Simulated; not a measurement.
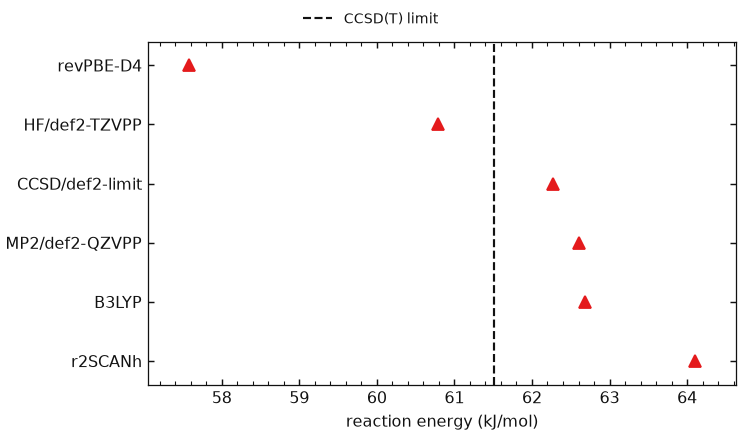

Electronic reaction energy of CH₇AlOSi (C[SiH2][AlH][OH]) + CH₇GeN (C[NH][GeH3]) → C₂H₉GeN (C[N](C)[GeH3]) + AlSiH₅O ([OH][AlH][SiH3]) (SMILES in brackets) at several levels (functionals in def2-TZVPP unless a basis is named), isolated molecules at PBE0-D4 triple-zeta geometries, minima by their frequencies, no zero-point or thermal terms. The line is frozen-core CCSD(T) at the basis limit (MP2 extrapolated from triple and quadruple zeta, plus CCSD(T) less MP2 in a smaller set). No dispersion term is added to B3LYP and r2SCANh. The distance of MP2/def2-QZVPP to the limit includes basis error.

### What range do the values span, the line included?

From 57.6 kJ/mol (revPBE-D4) to 64.1 kJ/mol (r2SCANh).

### What do zero-point energy and temperature add?

Zero-point change −4.4 kJ/mol; at 298.15 K and 1 bar the CCSD(T) limit plus thermal terms gives an enthalpy of reaction of 56.3 and a free energy of 58.4 kJ/mol (harmonic PBE0-D4 modes, ideal gas).

Caveats: no scalar relativity up to krypton; outer-core shells are correlated without core-valence functions, which makes the correlated values less sure; one conformer of each flexible molecule.
